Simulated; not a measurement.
## AlNH4Cl2O: molecular dynamics (part 1 of 5)

AlNH4Cl2O, computed with RKS B3LYP/def2-SVP.

It belongs to a series of runs on one base structure; here: dynamics from the highest image of the converged band.

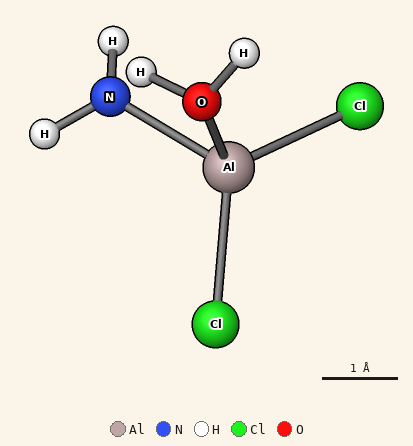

The structure as given in the input (ball-and-stick view, seen at a tilt). Sticks mark near contacts. Bond lengths as drawn: Al–Cl 2.12 Å, Al–N 1.89 Å, Al–O 1.90 Å, H–N 1.02 Å and H–O 0.97 to 1.13 Å.

Input:
```yaml
crystal:
  periodic: [false, false, false]
  atoms:
    - { symbol: Al, position_ang: [-0.093252, 0.238376, 0.146756] }
    - { symbol: "N", position_ang: [-0.085391, 0.072823, 2.031208] }
    - { symbol: H, position_ang: [-0.779716, -0.529277, 2.474839] }
    - { symbol: H, position_ang: [0.795626, -0.046088, 2.532237] }
    - { symbol: Cl, position_ang: [1.787798, 0.161293, -0.817096] }
    - { symbol: Cl, position_ang: [-1.776707, -0.649436, -0.797512] }
    - { symbol: O, position_ang: [-0.535958, 2.000243, 0.690511] }
    - { symbol: H, position_ang: [-1.354513, 2.473416, 0.488134] }
    - { symbol: H, position_ang: [-0.487389, 1.43745, 1.671823] }
basis:
  gaussian: { orbitals: def2-SVP }
hamiltonian:
  xc: b3lyp
md:
  timestep: 0.5
  n_steps: 200
  ensemble: nve
  temperature: 100.0
  initial_velocities: maxwell_boltzmann
  seed: 9449
```

Hardware: 2 threads of Arm Neoverse V2, 24 GiB of memory available, shared host.

Launch command:
```bash
dft run input.yaml --threads 2 --pin off --max-ram 3072MiB --backend cpu --events-out ev --progress --plain --runs-dir out
```

What the program printed:
```
Engine: dft, aarch64-unknown-linux-gnu
Functional definition: B3LYP
  parameter a0 = 0.2
  parameter ax = 0.72
  parameter ac = 0.81
  exchange = (1 - a0 - ax)*slater_x + ax*b88_x + a0*exact_x
  correlation = (1 - ac)*vwn_rpa_c + ac*lyp_c
1028 factors; integrals over basis functions are off by at most 2.9e-4 eV
mean field evaluation 1: about -35230.4261 eV, gradient 6.7e1 eV
mean field evaluation 2: about -35219.9309 eV, gradient 9.6e1 eV
mean field evaluation 4: about -35238.9158 eV, gradient 2.9e0 eV
mean field evaluation 8: about -35238.9487 eV, gradient 2.1e-1 eV
mean field evaluation 16: about -35238.9488 eV, gradient 1.5e-5 eV
mean field -35238.94880945 eV, -1295.0074829297 hartree, gradient 1.5e-5 eV, S^2 0.000000; 0 other end points of the search recorded, 0 dependent functions left out
the calculation of the forces begins
reference -35238.94905691 eV, -1295.0074920240 hartree; 33, 33 occupied and 69, 69 virtual orbitals, 1028 factors
md step     0: t =     0.00 fs  T =   100.0 K  F+E_penalty+E_count = -35238.94880945 eV  E_kin = 0.090482 eV  conserved = -35238.85832745 eV  (27 SCF iters)
these checks for a lower state are left out or cut short: starts, cluster_reference, orbital_swaps, neighbouring_geometries, increment
1028 factors; integrals over basis functions are off by at most 2.8e-4 eV
mean field -35238.94726158 eV, -1295.0074260467 hartree, gradient 2.5e-5 eV, S^2 0.000000; 0 other end points of the search recorded, 0 dependent functions left out
the calculation of the forces begins
reference -35238.94750895 eV, -1295.0074351374 hartree; 33, 33 occupied and 69, 69 virtual orbitals, 1028 factors
md step     1: t =     0.50 fs  T =    98.3 K  F+E_penalty+E_count = -35238.94726158 eV  E_kin = 0.088949 eV  conserved = -35238.85831267 eV  (28 SCF iters)
[... from here on the SCF iterations and repeated set-up lines of each step are left out, up to the last step ...]
md step     2: t =     1.00 fs  T =    93.6 K  F+E_penalty+E_count = -35238.94290975 eV  E_kin = 0.084671 eV  conserved = -35238.85823848 eV  (28 SCF iters)
md step     3: t =     1.50 fs  T =    87.1 K  F+E_penalty+E_count = -35238.93698160 eV  E_kin = 0.078846 eV  conserved = -35238.85813542 eV  (29 SCF iters)
md step     4: t =     2.00 fs  T =    80.8 K  F+E_penalty+E_count = -35238.93114120 eV  E_kin = 0.073093 eV  conserved = -35238.85804847 eV  (28 SCF iters)
md step     5: t =     2.50 fs  T =    76.0 K  F+E_penalty+E_count = -35238.92679404 eV  E_kin = 0.068781 eV  conserved = -35238.85801351 eV  (29 SCF iters)
md step     6: t =     3.00 fs  T =    73.5 K  F+E_penalty+E_count = -35238.92453585 eV  E_kin = 0.066498 eV  conserved = -35238.85803752 eV  (24 SCF iters)
md step     7: t =     3.50 fs  T =    72.9 K  F+E_penalty+E_count = -35238.92404186 eV  E_kin = 0.065945 eV  conserved = -35238.85809652 eV  (25 SCF iters)
md step     8: t =     4.00 fs  T =    73.2 K  F+E_penalty+E_count = -35238.92442310 eV  E_kin = 0.066269 eV  conserved = -35238.85815376 eV  (23 SCF iters)
md step     9: t =     4.50 fs  T =    73.6 K  F+E_penalty+E_count = -35238.92478961 eV  E_kin = 0.066608 eV  conserved = -35238.85818167 eV  (23 SCF iters)
md step    10: t =     5.00 fs  T =    73.5 K  F+E_penalty+E_count = -35238.92468403 eV  E_kin = 0.066510 eV  conserved = -35238.85817428 eV  (23 SCF iters)
md step    11: t =     5.50 fs  T =    73.0 K  F+E_penalty+E_count = -35238.92419208 eV  E_kin = 0.066047 eV  conserved = -35238.85814463 eV  (23 SCF iters)
md step    12: t =     6.00 fs  T =    72.5 K  F+E_penalty+E_count = -35238.92375551 eV  E_kin = 0.065642 eV  conserved = -35238.85811399 eV  (24 SCF iters)
md step    13: t =     6.50 fs  T =    72.7 K  F+E_penalty+E_count = -35238.92384564 eV  E_kin = 0.065745 eV  conserved = -35238.85810107 eV  (23 SCF iters)
md step    14: t =     7.00 fs  T =    73.5 K  F+E_penalty+E_count = -35238.92466521 eV  E_kin = 0.066549 eV  conserved = -35238.85811584 eV  (23 SCF iters)
md step    15: t =     7.50 fs  T =    75.0 K  F+E_penalty+E_count = -35238.92598493 eV  E_kin = 0.067828 eV  conserved = -35238.85815713 eV  (24 SCF iters)
md step    16: t =     8.00 fs  T =    76.2 K  F+E_penalty+E_count = -35238.92715733 eV  E_kin = 0.068944 eV  conserved = -35238.85821329 eV  (24 SCF iters)
md step    17: t =     8.50 fs  T =    76.3 K  F+E_penalty+E_count = -35238.92730420 eV  E_kin = 0.069040 eV  conserved = -35238.85826403 eV  (24 SCF iters)
md step    18: t =     9.00 fs  T =    74.4 K  F+E_penalty+E_count = -35238.92564303 eV  E_kin = 0.067358 eV  conserved = -35238.85828503 eV  (23 SCF iters)
md step    19: t =     9.50 fs  T =    70.3 K  F+E_penalty+E_count = -35238.92187202 eV  E_kin = 0.063616 eV  conserved = -35238.85825648 eV  (25 SCF iters)
md step    20: t =    10.00 fs  T =    64.4 K  F+E_penalty+E_count = -35238.91647576 eV  E_kin = 0.058302 eV  conserved = -35238.85817355 eV  (24 SCF iters)
md step    21: t =    10.50 fs  T =    58.3 K  F+E_penalty+E_count = -35238.91078084 eV  E_kin = 0.052725 eV  conserved = -35238.85805632 eV  (27 SCF iters)
md step    22: t =    11.00 fs  T =    53.8 K  F+E_penalty+E_count = -35238.90663072 eV  E_kin = 0.048683 eV  conserved = -35238.85794755 eV  (24 SCF iters)
md step    23: t =    11.50 fs  T =    52.9 K  F+E_penalty+E_count = -35238.90571790 eV  E_kin = 0.047821 eV  conserved = -35238.85789644 eV  (24 SCF iters)
md step    24: t =    12.00 fs  T =    56.3 K  F+E_penalty+E_count = -35238.90883009 eV  E_kin = 0.050897 eV  conserved = -35238.85793348 eV  (24 SCF iters)
md step    25: t =    12.50 fs  T =    63.4 K  F+E_penalty+E_count = -35238.91539060 eV  E_kin = 0.057338 eV  conserved = -35238.85805219 eV  (23 SCF iters)
md step    26: t =    13.00 fs  T =    72.2 K  F+E_penalty+E_count = -35238.92356497 eV  E_kin = 0.065354 eV  conserved = -35238.85821086 eV  (24 SCF iters)
md step    27: t =    13.50 fs  T =    80.2 K  F+E_penalty+E_count = -35238.93090875 eV  E_kin = 0.072557 eV  conserved = -35238.85835222 eV  (24 SCF iters)
md step    28: t =    14.00 fs  T =    84.9 K  F+E_penalty+E_count = -35238.93525919 eV  E_kin = 0.076832 eV  conserved = -35238.85842712 eV  (29 SCF iters)
md step    29: t =    14.50 fs  T =    85.2 K  F+E_penalty+E_count = -35238.93550432 eV  E_kin = 0.077094 eV  conserved = -35238.85841050 eV  (30 SCF iters)
md step    30: t =    15.00 fs  T =    81.4 K  F+E_penalty+E_count = -35238.93197569 eV  E_kin = 0.073669 eV  conserved = -35238.85830653 eV  (30 SCF iters)
md step    31: t =    15.50 fs  T =    75.4 K  F+E_penalty+E_count = -35238.92637327 eV  E_kin = 0.068226 eV  conserved = -35238.85814723 eV  (23 SCF iters)
md step    32: t =    16.00 fs  T =    69.9 K  F+E_penalty+E_count = -35238.92124385 eV  E_kin = 0.063257 eV  conserved = -35238.85798642 eV  (23 SCF iters)
md step    33: t =    16.50 fs  T =    67.7 K  F+E_penalty+E_count = -35238.91912516 eV  E_kin = 0.061240 eV  conserved = -35238.85788530 eV  (24 SCF iters)
md step    34: t =    17.00 fs  T =    70.4 K  F+E_penalty+E_count = -35238.92159613 eV  E_kin = 0.063708 eV  conserved = -35238.85788843 eV  (22 SCF iters)
md step    35: t =    17.50 fs  T =    78.0 K  F+E_penalty+E_count = -35238.92860058 eV  E_kin = 0.070600 eV  conserved = -35238.85800054 eV  (23 SCF iters)
md step    36: t =    18.00 fs  T =    88.6 K  F+E_penalty+E_count = -35238.93839031 eV  E_kin = 0.080211 eV  conserved = -35238.85817900 eV  (24 SCF iters)
md step    37: t =    18.50 fs  T =    99.3 K  F+E_penalty+E_count = -35238.94818713 eV  E_kin = 0.089835 eV  conserved = -35238.85835178 eV  (24 SCF iters)
md step    38: t =    19.00 fs  T =   107.0 K  F+E_penalty+E_count = -35238.95529429 eV  E_kin = 0.096844 eV  conserved = -35238.85845016 eV  (25 SCF iters)
md step    39: t =    19.50 fs  T =   110.2 K  F+E_penalty+E_count = -35238.95815195 eV  E_kin = 0.099711 eV  conserved = -35238.85844057 eV  (24 SCF iters)
md step    40: t =    20.00 fs  T =   108.9 K  F+E_penalty+E_count = -35238.95685940 eV  E_kin = 0.098522 eV  conserved = -35238.85833765 eV  (25 SCF iters)
md step    41: t =    20.50 fs  T =   104.7 K  F+E_penalty+E_count = -35238.95295909 eV  E_kin = 0.094765 eV  conserved = -35238.85819442 eV  (23 SCF iters)
md step    42: t =    21.00 fs  T =   100.1 K  F+E_penalty+E_count = -35238.94863288 eV  E_kin = 0.090559 eV  conserved = -35238.85807369 eV  (23 SCF iters)
md step    43: t =    21.50 fs  T =    96.9 K  F+E_penalty+E_count = -35238.94573860 eV  E_kin = 0.087721 eV  conserved = -35238.85801729 eV  (23 SCF iters)
md step    44: t =    22.00 fs  T =    96.3 K  F+E_penalty+E_count = -35238.94516191 eV  E_kin = 0.087133 eV  conserved = -35238.85802887 eV  (27 SCF iters)
md step    45: t =    22.50 fs  T =    98.0 K  F+E_penalty+E_count = -35238.94674194 eV  E_kin = 0.088661 eV  conserved = -35238.85808069 eV  (22 SCF iters)
md step    46: t =    23.00 fs  T =   101.2 K  F+E_penalty+E_count = -35238.94967780 eV  E_kin = 0.091541 eV  conserved = -35238.85813670 eV  (24 SCF iters)
md step    47: t =    23.50 fs  T =   104.9 K  F+E_penalty+E_count = -35238.95307985 eV  E_kin = 0.094907 eV  conserved = -35238.85817333 eV  (23 SCF iters)
md step    48: t =    24.00 fs  T =   108.5 K  F+E_penalty+E_count = -35238.95634070 eV  E_kin = 0.098152 eV  conserved = -35238.85818896 eV  (24 SCF iters)
md step    49: t =    24.50 fs  T =   111.6 K  F+E_penalty+E_count = -35238.95918761 eV  E_kin = 0.100991 eV  conserved = -35238.85819676 eV  (23 SCF iters)
md step    50: t =    25.00 fs  T =   114.2 K  F+E_penalty+E_count = -35238.96150045 eV  E_kin = 0.103288 eV  conserved = -35238.85821207 eV  (25 SCF iters)
md step    51: t =    25.50 fs  T =   115.9 K  F+E_penalty+E_count = -35238.96308999 eV  E_kin = 0.104850 eV  conserved = -35238.85823969 eV  (25 SCF iters)
md step    52: t =    26.00 fs  T =   116.4 K  F+E_penalty+E_count = -35238.96362654 eV  E_kin = 0.105358 eV  conserved = -35238.85826836 eV  (28 SCF iters)
md step    53: t =    26.50 fs  T =   115.5 K  F+E_penalty+E_count = -35238.96280164 eV  E_kin = 0.104526 eV  conserved = -35238.85827593 eV  (29 SCF iters)
md step    54: t =    27.00 fs  T =   113.2 K  F+E_penalty+E_count = -35238.96064336 eV  E_kin = 0.102399 eV  conserved = -35238.85824437 eV  (25 SCF iters)
md step    55: t =    27.50 fs  T =   110.1 K  F+E_penalty+E_count = -35238.95775974 eV  E_kin = 0.099583 eV  conserved = -35238.85817711 eV  (25 SCF iters)
md step    56: t =    28.00 fs  T =   107.4 K  F+E_penalty+E_count = -35238.95526234 eV  E_kin = 0.097158 eV  conserved = -35238.85810449 eV  (25 SCF iters)
md step    57: t =    28.50 fs  T =   106.4 K  F+E_penalty+E_count = -35238.95430780 eV  E_kin = 0.096242 eV  conserved = -35238.85806618 eV  (24 SCF iters)
md step    58: t =    29.00 fs  T =   107.7 K  F+E_penalty+E_count = -35238.95550929 eV  E_kin = 0.097425 eV  conserved = -35238.85808387 eV  (23 SCF iters)
md step    59: t =    29.50 fs  T =   111.0 K  F+E_penalty+E_count = -35238.95861420 eV  E_kin = 0.100467 eV  conserved = -35238.85814754 eV  (23 SCF iters)
md step    60: t =    30.00 fs  T =   115.4 K  F+E_penalty+E_count = -35238.96264230 eV  E_kin = 0.104414 eV  conserved = -35238.85822818 eV  (24 SCF iters)
md step    61: t =    30.50 fs  T =   119.4 K  F+E_penalty+E_count = -35238.96631377 eV  E_kin = 0.108014 eV  conserved = -35238.85829941 eV  (24 SCF iters)
md step    62: t =    31.00 fs  T =   121.7 K  F+E_penalty+E_count = -35238.96846231 eV  E_kin = 0.110117 eV  conserved = -35238.85834559 eV  (24 SCF iters)
md step    63: t =    31.50 fs  T =   121.5 K  F+E_penalty+E_count = -35238.96830277 eV  E_kin = 0.109945 eV  conserved = -35238.85835735 eV  (24 SCF iters)
md step    64: t =    32.00 fs  T =   118.6 K  F+E_penalty+E_count = -35238.96560571 eV  E_kin = 0.107279 eV  conserved = -35238.85832649 eV  (24 SCF iters)
md step    65: t =    32.50 fs  T =   113.4 K  F+E_penalty+E_count = -35238.96082670 eV  E_kin = 0.102575 eV  conserved = -35238.85825219 eV  (24 SCF iters)
md step    66: t =    33.00 fs  T =   107.2 K  F+E_penalty+E_count = -35238.95511091 eV  E_kin = 0.096963 eV  conserved = -35238.85814835 eV  (23 SCF iters)
md step    67: t =    33.50 fs  T =   101.7 K  F+E_penalty+E_count = -35238.95006641 eV  E_kin = 0.092022 eV  conserved = -35238.85804481 eV  (27 SCF iters)
md step    68: t =    34.00 fs  T =    98.7 K  F+E_penalty+E_count = -35238.94729336 eV  E_kin = 0.089314 eV  conserved = -35238.85797956 eV  (24 SCF iters)
md step    69: t =    34.50 fs  T =    99.3 K  F+E_penalty+E_count = -35238.94779240 eV  E_kin = 0.089807 eV  conserved = -35238.85798533 eV  (24 SCF iters)
md step    70: t =    35.00 fs  T =   103.2 K  F+E_penalty+E_count = -35238.95146381 eV  E_kin = 0.093389 eV  conserved = -35238.85807512 eV  (24 SCF iters)
md step    71: t =    35.50 fs  T =   109.1 K  F+E_penalty+E_count = -35238.95692702 eV  E_kin = 0.098697 eV  conserved = -35238.85823013 eV  (25 SCF iters)
md step    72: t =    36.00 fs  T =   114.3 K  F+E_penalty+E_count = -35238.96183917 eV  E_kin = 0.103443 eV  conserved = -35238.85839650 eV  (30 SCF iters)
md step    73: t =    36.50 fs  T =   116.3 K  F+E_penalty+E_count = -35238.96374870 eV  E_kin = 0.105251 eV  conserved = -35238.85849758 eV  (29 SCF iters)
md step    74: t =    37.00 fs  T =   113.6 K  F+E_penalty+E_count = -35238.96126296 eV  E_kin = 0.102794 eV  conserved = -35238.85846942 eV  (28 SCF iters)
md step    75: t =    37.50 fs  T =   106.8 K  F+E_penalty+E_count = -35238.95498371 eV  E_kin = 0.096677 eV  conserved = -35238.85830654 eV  (28 SCF iters)
md step    76: t =    38.00 fs  T =    98.9 K  F+E_penalty+E_count = -35238.94753122 eV  E_kin = 0.089446 eV  conserved = -35238.85808557 eV  (25 SCF iters)
md step    77: t =    38.50 fs  T =    93.3 K  F+E_penalty+E_count = -35238.94235080 eV  E_kin = 0.084421 eV  conserved = -35238.85792947 eV  (24 SCF iters)
md step    78: t =    39.00 fs  T =    92.8 K  F+E_penalty+E_count = -35238.94186014 eV  E_kin = 0.083934 eV  conserved = -35238.85792568 eV  (24 SCF iters)
md step    79: t =    39.50 fs  T =    97.3 K  F+E_penalty+E_count = -35238.94613568 eV  E_kin = 0.088068 eV  conserved = -35238.85806734 eV  (24 SCF iters)
md step    80: t =    40.00 fs  T =   104.7 K  F+E_penalty+E_count = -35238.95299311 eV  E_kin = 0.094723 eV  conserved = -35238.85826991 eV  (24 SCF iters)
md step    81: t =    40.50 fs  T =   111.4 K  F+E_penalty+E_count = -35238.95924612 eV  E_kin = 0.100810 eV  conserved = -35238.85843576 eV  (28 SCF iters)
md step    82: t =    41.00 fs  T =   114.6 K  F+E_penalty+E_count = -35238.96221250 eV  E_kin = 0.103708 eV  conserved = -35238.85850449 eV  (30 SCF iters)
md step    83: t =    41.50 fs  T =   113.0 K  F+E_penalty+E_count = -35238.96069523 eV  E_kin = 0.102231 eV  conserved = -35238.85846403 eV  (30 SCF iters)
md step    84: t =    42.00 fs  T =   107.1 K  F+E_penalty+E_count = -35238.95522129 eV  E_kin = 0.096883 eV  conserved = -35238.85833875 eV  (24 SCF iters)
md step    85: t =    42.50 fs  T =    98.9 K  F+E_penalty+E_count = -35238.94768788 eV  E_kin = 0.089514 eV  conserved = -35238.85817371 eV  (24 SCF iters)
md step    86: t =    43.00 fs  T =    91.3 K  F+E_penalty+E_count = -35238.94065212 eV  E_kin = 0.082630 eV  conserved = -35238.85802226 eV  (24 SCF iters)
md step    87: t =    43.50 fs  T =    86.8 K  F+E_penalty+E_count = -35238.93647674 eV  E_kin = 0.078542 eV  conserved = -35238.85793424 eV  (23 SCF iters)
md step    88: t =    44.00 fs  T =    86.9 K  F+E_penalty+E_count = -35238.93653133 eV  E_kin = 0.078587 eV  conserved = -35238.85794440 eV  (23 SCF iters)
md step    89: t =    44.50 fs  T =    91.3 K  F+E_penalty+E_count = -35238.94064839 eV  E_kin = 0.082588 eV  conserved = -35238.85806009 eV  (27 SCF iters)
md step    90: t =    45.00 fs  T =    98.1 K  F+E_penalty+E_count = -35238.94702904 eV  E_kin = 0.088778 eV  conserved = -35238.85825137 eV  (24 SCF iters)
md step    91: t =    45.50 fs  T =   104.2 K  F+E_penalty+E_count = -35238.95274513 eV  E_kin = 0.094296 eV  conserved = -35238.85844920 eV  (29 SCF iters)
md step    92: t =    46.00 fs  T =   106.4 K  F+E_penalty+E_count = -35238.95483870 eV  E_kin = 0.096277 eV  conserved = -35238.85856177 eV  (29 SCF iters)
md step    93: t =    46.50 fs  T =   103.0 K  F+E_penalty+E_count = -35238.95172843 eV  E_kin = 0.093211 eV  conserved = -35238.85851717 eV  (28 SCF iters)
md step    94: t =    47.00 fs  T =    95.0 K  F+E_penalty+E_count = -35238.94426096 eV  E_kin = 0.085944 eV  conserved = -35238.85831736 eV  (28 SCF iters)
md step    95: t =    47.50 fs  T =    85.7 K  F+E_penalty+E_count = -35238.93561366 eV  E_kin = 0.077553 eV  conserved = -35238.85806112 eV  (24 SCF iters)
md step    96: t =    48.00 fs  T =    79.4 K  F+E_penalty+E_count = -35238.92976080 eV  E_kin = 0.071866 eV  conserved = -35238.85789460 eV  (24 SCF iters)
md step    97: t =    48.50 fs  T =    78.9 K  F+E_penalty+E_count = -35238.92927480 eV  E_kin = 0.071364 eV  conserved = -35238.85791042 eV  (23 SCF iters)
md step    98: t =    49.00 fs  T =    83.8 K  F+E_penalty+E_count = -35238.93393256 eV  E_kin = 0.075847 eV  conserved = -35238.85808536 eV  (23 SCF iters)
md step    99: t =    49.50 fs  T =    91.4 K  F+E_penalty+E_count = -35238.94103652 eV  E_kin = 0.082725 eV  conserved = -35238.85831175 eV  (24 SCF iters)
md step   100: t =    50.00 fs  T =    97.9 K  F+E_penalty+E_count = -35238.94702217 eV  E_kin = 0.088543 eV  conserved = -35238.85847916 eV  (29 SCF iters)
md step   101: t =    50.50 fs  T =   100.2 K  F+E_penalty+E_count = -35238.94916971 eV  E_kin = 0.090641 eV  conserved = -35238.85852909 eV  (29 SCF iters)
md step   102: t =    51.00 fs  T =    97.4 K  F+E_penalty+E_count = -35238.94656742 eV  E_kin = 0.088107 eV  conserved = -35238.85846026 eV  (28 SCF iters)
md step   103: t =    51.50 fs  T =    90.5 K  F+E_penalty+E_count = -35238.94018575 eV  E_kin = 0.081876 eV  conserved = -35238.85830982 eV  (24 SCF iters)
md step   104: t =    52.00 fs  T =    82.0 K  F+E_penalty+E_count = -35238.93232232 eV  E_kin = 0.074190 eV  conserved = -35238.85813252 eV  (24 SCF iters)
md step   105: t =    52.50 fs  T =    74.9 K  F+E_penalty+E_count = -35238.92573216 eV  E_kin = 0.067745 eV  conserved = -35238.85798679 eV  (23 SCF iters)
md step   106: t =    53.00 fs  T =    71.6 K  F+E_penalty+E_count = -35238.92268868 eV  E_kin = 0.064766 eV  conserved = -35238.85792243 eV  (24 SCF iters)
md step   107: t =    53.50 fs  T =    73.2 K  F+E_penalty+E_count = -35238.92418732 eV  E_kin = 0.066219 eV  conserved = -35238.85796828 eV  (24 SCF iters)
md step   108: t =    54.00 fs  T =    78.9 K  F+E_penalty+E_count = -35238.92949909 eV  E_kin = 0.071379 eV  conserved = -35238.85811987 eV  (24 SCF iters)
md step   109: t =    54.50 fs  T =    86.1 K  F+E_penalty+E_count = -35238.93626903 eV  E_kin = 0.077938 eV  conserved = -35238.85833079 eV  (24 SCF iters)
md step   110: t =    55.00 fs  T =    91.5 K  F+E_penalty+E_count = -35238.94127647 eV  E_kin = 0.082760 eV  conserved = -35238.85851640 eV  (29 SCF iters)
md step   111: t =    55.50 fs  T =    91.9 K  F+E_penalty+E_count = -35238.94176378 eV  E_kin = 0.083182 eV  conserved = -35238.85858176 eV  (28 SCF iters)
md step   112: t =    56.00 fs  T =    86.6 K  F+E_penalty+E_count = -35238.93687600 eV  E_kin = 0.078402 eV  conserved = -35238.85847388 eV  (29 SCF iters)
```

The B3LYP/def2-SVP dynamics run behind this (9 atoms in its input) took 7.9 min of wall time on 2 threads of Arm Neoverse V2. The machine was shared with other jobs. The program was a development build.
